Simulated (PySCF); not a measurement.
# [Yb(C4H4)2]−: forces at shaken geometries

How stiff is [Yb(C4H4)2]−? Its atoms are displaced at random by several amounts. The structure is generated, not taken from experiment.

The runs use PySCF 2.14.0; BP86, Yb lcecp-1-SVP with ECP59, C def2-SVP, H def2-SVP; scalar-relativistic core potentials, no spin–orbit coupling.

2 further runs of the same task are left out: 2 for a known fault of the program.

## Step 1: Starting geometry

17 atoms, charge -1, spin multiplicity 1.

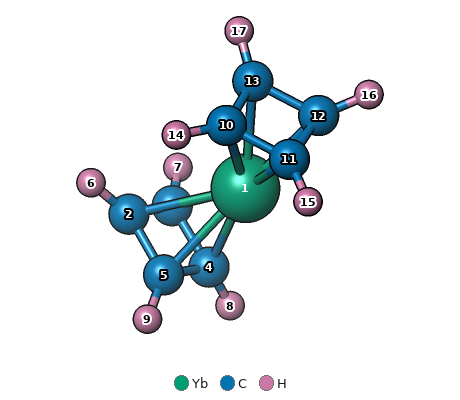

The structure; ytterbium teal, carbon blue, hydrogen pink; atoms are numbered from 1 in the order of the file.

Geometry (Å):

```xyz
17
C8H8Yb
Yb   -0.56590   -0.03381   -0.00667
C     0.97055    0.29126    2.03444
C    -0.25164    1.01737    2.29049
C    -1.02011   -0.24967    2.38011
C     0.26001   -0.99079    2.10339
H     1.98977    0.58571    1.72475
H    -0.52090    2.08799    2.33846
H    -1.85283   -0.52724    3.04934
H     0.58873   -2.00629    2.37751
C     1.01403   -0.28038   -2.02220
C    -0.20001   -1.00486   -2.32587
C    -0.97093    0.26238   -2.39552
C     0.29751    0.99837   -2.06806
H     2.02803   -0.57862   -1.69990
H    -0.46108   -2.07277   -2.43330
H    -1.79498    0.55639   -3.06816
H     0.62454    2.02892   -2.27879
```

Formal oxidation states: Yb +3. Each metal's 13 4f electrons lie in its core potential, so multiplicities, spins and levels count the valence alone. An earlier session relaxed this geometry at BP86, Yb lcecp-1-SVP with ECP59, C def2-SVP, H def2-SVP (singlet, point group C1).

Its energy there is -348.776021 Eh.

## Step 2: Atoms moved at random, σ = 0.1 Å

run.py (the lines that set the calculation)

```python
mol = gto.M(atom='''
Yb    -0.63664    -0.11783    -0.07563
C      0.92752     0.30530     1.98341
C     -0.11506     0.88607     2.19815
C     -1.02669    -0.26830     2.40283
C      0.32210    -1.07977     2.23642
H      1.98366     0.57463     1.85861
H     -0.57594     2.07147     2.39178
H     -1.85858    -0.49306     3.24202
H      0.57800    -1.99801     2.10812
C      1.10129    -0.17743    -2.11198
C     -0.14878    -1.09232    -2.24367
C     -0.95480     0.15311    -2.54253
C      0.31370     1.10835    -2.03651
H      2.01944    -0.46706    -1.60930
H     -0.53837    -2.05060    -2.27249
H     -1.92034     0.62508    -3.08204
H      0.66428     2.10431    -2.44720''',
    basis={'Yb': 'lcecp-1-SVP', 'C': 'def2-SVP', 'H': 'def2-SVP'},
    ecp={'Yb': 'lcecp-1-SVP'},
    charge=-1, spin=0)
mf = dft.RKS(mol, xc='B88,P86')
mf.grids.atom_grid = (50, 194)  # f atoms: unpruned, at least (60, 302)
mf = mf.density_fit()  # fitting sets: Yb AutoAux, C def2-universal-JKFIT, H def2-universal-JKFIT
mf.conv_tol = 1e-08; mf.max_cycle = 55
mf.kernel(dm0)  # dm0: the density of the relaxed state
```

Command:

```bash
OMP_NUM_THREADS=4 python run.py
```

The log of the run:

```text
init E= -348.534837077331
  HOMO = -0.0442716208742517  LUMO = 0.00643257018257337  gap/eV = 1.37973
cycle= 1 E= -348.572998179233  delta_E= -0.0382  |g|= 0.41  |ddm|= 1.92
  HOMO = 0.058532640854418  LUMO = 0.071370545966678  gap/eV = 0.34934
cycle= 2 E= -348.275549839257  delta_E= 0.297  |g|= 1.05  |ddm|= 2.63
  HOMO = 0.0351286964922171  LUMO = 0.0742142099192815  gap/eV = 1.06357
cycle= 3 E= -348.617037773858  delta_E= -0.341  |g|= 0.155  |ddm|= 1.98
  HOMO = 0.0257027848068656  LUMO = 0.0634259817852083  gap/eV = 1.02650
cycle= 4 E= -348.623529612991  delta_E= -0.00649  |g|= 0.0799  |ddm|= 0.416
  HOMO = 0.0270656631998278  LUMO = 0.0643826893521986  gap/eV = 1.01545
cycle= 5 E= -348.62493018921  delta_E= -0.0014  |g|= 0.0398  |ddm|= 0.167
  HOMO = 0.0273950343778893  LUMO = 0.0648251974412233  gap/eV = 1.01853
cycle= 6 E= -348.625276163409  delta_E= -0.000346  |g|= 0.0205  |ddm|= 0.0901
  HOMO = 0.0274126915458623  LUMO = 0.0644518086542316  gap/eV = 1.00789
cycle= 7 E= -348.625396460264  delta_E= -0.00012  |g|= 0.00657  |ddm|= 0.0394
  HOMO = 0.02720380470066  LUMO = 0.0640970411698554  gap/eV = 1.00392
cycle= 8 E= -348.625408066111  delta_E= -1.16e-05  |g|= 0.00206  |ddm|= 0.0126
  HOMO = 0.0271560663950812  LUMO = 0.0641361463631007  gap/eV = 1.00628
cycle= 9 E= -348.625408993974  delta_E= -9.28e-07  |g|= 0.00113  |ddm|= 0.00438
  HOMO = 0.0271963371746491  LUMO = 0.0640974230753883  gap/eV = 1.00413
cycle= 10 E= -348.625409382414  delta_E= -3.88e-07  |g|= 0.000412  |ddm|= 0.00206
  HOMO = 0.0271699797265281  LUMO = 0.064081656533066  gap/eV = 1.00442
cycle= 11 E= -348.625409432565  delta_E= -5.02e-08  |g|= 0.000119  |ddm|= 0.00109
  HOMO = 0.0271624916962683  LUMO = 0.0640685237159744  gap/eV = 1.00426
cycle= 12 E= -348.625409434834  delta_E= -2.27e-09  |g|= 8.31e-05  |ddm|= 0.000344
  HOMO = 0.0271680329587376  LUMO = 0.0640684067576238  gap/eV = 1.00411
Extra cycle  E= -348.625409425307  delta_E= 9.53e-09  |g|= 0.000198  |ddm|= 0.00043
converged SCF energy = -348.625409425307
```

It took 10 s on 4 threads of Arm Neoverse V2, shared host.

Read off: E = -348.625409 Eh (+4.098 eV from the relaxed state), HOMO 0.74 eV, LUMO 1.74 eV, Mulliken charge on Yb1 +0.35 e, largest force component 15.132 eV/Å. The highest filled level lies above zero; it isn't the detachment energy.

| atom | Fx | Fy | Fz (eV/Å) |
| --- | --- | --- | --- |
| Yb1 | 0.587 | 0.456 | 1.032 |
| C2 | 12.245 | -8.795 | -1.867 |
| C3 | -15.132 | 10.934 | 3.556 |
| C4 | -0.401 | -1.901 | 0.531 |
| C5 | -2.614 | 8.518 | -0.158 |
| H6 | 0.092 | 0.232 | -0.365 |
| H7 | 1.796 | -2.738 | -0.603 |
| H8 | 1.690 | 0.772 | -1.603 |
| H9 | 2.061 | -6.813 | -0.727 |
| C10 | -2.526 | -1.418 | 0.738 |
| C11 | 1.515 | 6.176 | -1.349 |
| C12 | -0.100 | 2.635 | 1.111 |
| C13 | -1.276 | -2.858 | -1.710 |
| H14 | 0.918 | -0.094 | 0.413 |
| H15 | -0.257 | -2.857 | -0.230 |
| H16 | 1.845 | -1.577 | 0.863 |
| H17 | -0.444 | -0.673 | 0.368 |

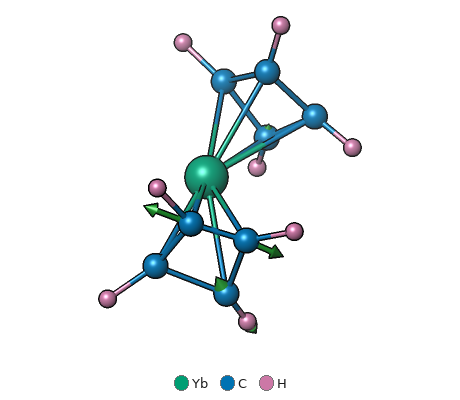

Forces as arrows, the longest for the largest force.

## Step 3: Atoms moved at random, σ = 0.06 Å

run.py (the lines that set the calculation)

```python
mol = gto.M(atom='''
Yb    -0.52627    -0.05111    -0.12566
C      0.89502     0.30780     2.12000
C     -0.38928     1.04098     2.23267
C     -1.03087    -0.27237     2.37295
C      0.33390    -0.89252     2.05189
H      1.97099     0.54897     1.69955
H     -0.55127     2.12988     2.30272
H     -1.92028    -0.56093     3.09992
H      0.69194    -1.99067     2.41823
C      0.98161    -0.33867    -1.98432
C     -0.13403    -0.97370    -2.25791
C     -0.99222     0.24485    -2.37355
C      0.38800     0.96167    -2.10335
H      1.99163    -0.60737    -1.83312
H     -0.53113    -2.01216    -2.39075
H     -1.76588     0.52551    -3.01656
H      0.72293     2.02379    -2.21273''',
    basis={'Yb': 'lcecp-1-SVP', 'C': 'def2-SVP', 'H': 'def2-SVP'},
    ecp={'Yb': 'lcecp-1-SVP'},
    charge=-1, spin=0)
mf = dft.RKS(mol, xc='B88,P86')
mf.grids.atom_grid = (50, 194)  # f atoms: unpruned, at least (60, 302)
mf = mf.density_fit()  # fitting sets: Yb AutoAux, C def2-universal-JKFIT, H def2-universal-JKFIT
mf.conv_tol = 1e-08; mf.max_cycle = 55
mf.kernel(dm0)  # dm0: the density of the relaxed state
```

Command:

```bash
OMP_NUM_THREADS=4 python run.py
```

The log of the run:

```text
init E= -348.755512304058
  HOMO = -0.0142838128562417  LUMO = 0.0405611746944885  gap/eV = 1.49241
cycle= 1 E= -348.68898440054  delta_E= 0.0665  |g|= 0.234  |ddm|= 1.39
  HOMO = 0.0716768577201652  LUMO = 0.0853974082218585  gap/eV = 0.37336
cycle= 2 E= -348.581938391806  delta_E= 0.107  |g|= 0.615  |ddm|= 1.79
  HOMO = 0.032324866138385  LUMO = 0.0802457566201422  gap/eV = 1.30399
cycle= 3 E= -348.7056312406  delta_E= -0.124  |g|= 0.0998  |ddm|= 1.44
  HOMO = 0.0336073471212224  LUMO = 0.0742685216396257  gap/eV = 1.10645
cycle= 4 E= -348.708080275762  delta_E= -0.00245  |g|= 0.0459  |ddm|= 0.24
  HOMO = 0.0316388724505714  LUMO = 0.0750638993263788  gap/eV = 1.18166
cycle= 5 E= -348.70864814298  delta_E= -0.000568  |g|= 0.0156  |ddm|= 0.0853
  HOMO = 0.0324677285014037  LUMO = 0.0754364366255249  gap/eV = 1.16924
cycle= 6 E= -348.70870499843  delta_E= -5.69e-05  |g|= 0.00713  |ddm|= 0.0348
  HOMO = 0.0323834654499535  LUMO = 0.0751164210643882  gap/eV = 1.16282
cycle= 7 E= -348.708717822921  delta_E= -1.28e-05  |g|= 0.0031  |ddm|= 0.0153
  HOMO = 0.0323026824348371  LUMO = 0.0750697731206671  gap/eV = 1.16375
cycle= 8 E= -348.708720340602  delta_E= -2.52e-06  |g|= 0.000835  |ddm|= 0.00603
  HOMO = 0.0322636426251197  LUMO = 0.0750617860126574  gap/eV = 1.16460
cycle= 9 E= -348.708720476542  delta_E= -1.36e-07  |g|= 0.000343  |ddm|= 0.00172
  HOMO = 0.0322497956973855  LUMO = 0.0750573613452996  gap/eV = 1.16485
cycle= 10 E= -348.708720504909  delta_E= -2.84e-08  |g|= 0.000122  |ddm|= 0.000787
  HOMO = 0.0322422968786817  LUMO = 0.0750538088023909  gap/eV = 1.16496
cycle= 11 E= -348.708720508844  delta_E= -3.94e-09  |g|= 3.89e-05  |ddm|= 0.000329
  HOMO = 0.0322393332699189  LUMO = 0.0750487834475706  gap/eV = 1.16490
Extra cycle  E= -348.708720507565  delta_E= 1.28e-09  |g|= 7.82e-05  |ddm|= 0.000191
converged SCF energy = -348.708720507565
```

Run time: 9.7 s. Hardware: 4 threads of Arm Neoverse V2, shared host.

Result: E = -348.708721 Eh (+1.831 eV from the relaxed state), HOMO 0.88 eV, LUMO 2.04 eV, Mulliken charge on Yb1 +0.29 e, largest force component 7.688 eV/Å. The highest filled level lies above zero; it isn't the detachment energy.

```csv
atom,Fx,Fy,Fz (eV/Å)
Yb1,-0.727,0.414,3.124
C2,4.010,5.889,-1.316
C3,2.133,-0.004,-0.085
C4,-2.210,-0.871,0.024
C5,-3.012,-7.688,1.854
H6,-1.410,0.217,0.612
H7,-0.486,-0.128,0.165
H8,1.652,0.222,-1.241
H9,-0.579,2.249,-0.843
C10,4.474,2.983,-0.164
C11,-6.428,-4.171,-2.375
C12,3.245,0.241,1.242
C13,-1.402,1.393,-0.208
H14,1.593,-0.645,0.491
H15,0.692,0.099,0.185
H16,-1.562,0.433,-1.493
H17,0.016,-0.634,0.028
```

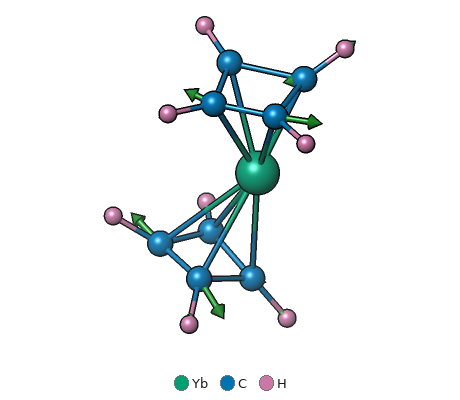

Forces as arrows, the longest for the largest force.

## Step 4: Atoms moved at random, σ = 0.1 Å

run.py (the lines that set the calculation)

```python
mol = gto.M(atom='''
Yb    -0.53490    -0.06293    -0.02658
C      1.06354     0.18703     1.95081
C     -0.26160     1.00935     2.24434
C     -1.03713    -0.23929     2.59141
C      0.06139    -1.02150     2.16909
H      1.93553     0.52059     1.50785
H     -0.53300     2.15050     2.40704
H     -1.86841    -0.42803     3.16326
H      0.52238    -2.02827     2.42552
C      1.03279    -0.29063    -2.12706
C     -0.19855    -0.90231    -2.33285
C     -0.91086     0.28156    -2.26873
C      0.34559     1.14533    -1.97699
H      2.15780    -0.58823    -1.53582
H     -0.45124    -2.14237    -2.60896
H     -1.85741     0.48966    -3.23060
H      0.66885     2.00349    -2.35172''',
    basis={'Yb': 'lcecp-1-SVP', 'C': 'def2-SVP', 'H': 'def2-SVP'},
    ecp={'Yb': 'lcecp-1-SVP'},
    charge=-1, spin=0)
mf = dft.RKS(mol, xc='B88,P86')
mf.grids.atom_grid = (50, 194)  # f atoms: unpruned, at least (60, 302)
mf = mf.density_fit()  # fitting sets: Yb AutoAux, C def2-universal-JKFIT, H def2-universal-JKFIT
mf.conv_tol = 1e-08; mf.max_cycle = 55
mf.kernel(dm0)  # dm0: the density of the relaxed state
```

Command:

```bash
OMP_NUM_THREADS=4 python run.py
```

The log of the run:

```text
init E= -348.546381780105
  HOMO = -0.060594183017125  LUMO = -0.00589603647257538  gap/eV = 1.48841
cycle= 1 E= -348.587809173908  delta_E= -0.0414  |g|= 0.434  |ddm|= 1.88
  HOMO = 0.0533393752805793  LUMO = 0.0702965158608091  gap/eV = 0.46143
cycle= 2 E= -348.267206288146  delta_E= 0.321  |g|=  1.1  |ddm|= 2.48
  HOMO = 0.0237440771321342  LUMO = 0.0778139205056672  gap/eV = 1.47132
cycle= 3 E= -348.633661348808  delta_E= -0.366  |g|= 0.216  |ddm|=    2
  HOMO = 0.0177931759350223  LUMO = 0.0680802164364671  gap/eV = 1.36838
cycle= 4 E= -348.646033014075  delta_E= -0.0124  |g|= 0.0893  |ddm|= 0.481
  HOMO = 0.0189063674279151  LUMO = 0.0681198091870652  gap/eV = 1.33917
cycle= 5 E= -348.648007396528  delta_E= -0.00197  |g|= 0.031  |ddm|= 0.155
  HOMO = 0.0190297685348106  LUMO = 0.0681983487706308  gap/eV = 1.33795
cycle= 6 E= -348.648206108885  delta_E= -0.000199  |g|= 0.0145  |ddm|= 0.0543
  HOMO = 0.0185751358160822  LUMO = 0.0680679832396578  gap/eV = 1.34677
cycle= 7 E= -348.648265118633  delta_E= -5.9e-05  |g|= 0.00322  |ddm|= 0.0253
  HOMO = 0.0186033983225933  LUMO = 0.0679001298058193  gap/eV = 1.34143
cycle= 8 E= -348.648267824177  delta_E= -2.71e-06  |g|= 0.00172  |ddm|= 0.00764
  HOMO = 0.0186016675418568  LUMO = 0.0679042996950106  gap/eV = 1.34159
cycle= 9 E= -348.648268602097  delta_E= -7.78e-07  |g|= 0.000308  |ddm|= 0.00263
  HOMO = 0.0185825339769501  LUMO = 0.0679009006888247  gap/eV = 1.34202
cycle= 10 E= -348.648268624704  delta_E= -2.26e-08  |g|= 0.000193  |ddm|= 0.000958
  HOMO = 0.0185853410404064  LUMO = 0.0678937976878125  gap/eV = 1.34175
cycle= 11 E= -348.648268635071  delta_E= -1.04e-08  |g|= 6.88e-05  |ddm|= 0.000405
  HOMO = 0.0185818407227156  LUMO = 0.0678891380346034  gap/eV = 1.34172
cycle= 12 E= -348.648268636491  delta_E= -1.42e-09  |g|= 1.99e-05  |ddm|= 0.000146
  HOMO = 0.0185800484598158  LUMO = 0.0678887371129573  gap/eV = 1.34176
Extra cycle  E= -348.648268635867  delta_E= 6.24e-10  |g|= 4.97e-05  |ddm|= 0.000113
converged SCF energy = -348.648268635867
```

It took 10 s on 4 threads of Arm Neoverse V2, shared host.

Result: E = -348.648269 Eh (+3.476 eV from the relaxed state), HOMO 0.51 eV, LUMO 1.85 eV, Mulliken charge on Yb1 +0.35 e, largest force component 7.820 eV/Å. The highest filled level lies above zero; it isn't the detachment energy.

```
atom      Fx      Fy  Fz (eV/Å)
 Yb1   0.183   0.478      1.743
  C2  -7.373  -0.356      2.060
  C3   0.578   0.479      0.332
  C4   2.895   2.755     -2.460
  C5   4.576  -1.411     -0.489
  H6   2.483   0.354     -1.247
  H7   0.564  -1.882     -0.261
  H8  -2.525  -0.548      1.525
  H9  -0.987   0.474     -0.062
 C10   4.027   2.337      2.183
 C11   0.672  -6.344     -1.485
 C12  -4.849   3.588     -4.084
 C13  -1.574  -7.820      2.020
 H14  -2.890   0.269     -1.561
 H15   0.369   3.403      1.014
 H16   2.448  -0.224      2.724
 H17   1.403   4.449     -1.953
```

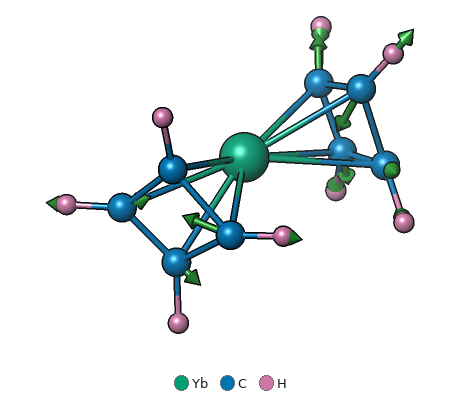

Forces as arrows, the longest for the largest force.

## Step 5: Results

| σ (Å) | energy rise (eV) | harmonic estimate −½ F·u (eV) | largest force component (eV/Å) |
| --- | --- | --- | --- |
| 0.1 | 4.098 | 4.066 | 15.13 |
| 0.06 | 1.831 | 1.902 | 7.69 |
| 0.1 | 3.476 | 3.139 | 7.82 |

Every displacement raises the energy. For a harmonic well the rise equals −½ F·u; the two differ by at most 10 % here (a move with σ = 0.1 Å), from anharmonicity, the grid and the small forces left at the relaxed point. The bases are small and lack diffuse functions. Spin–orbit coupling is left out.
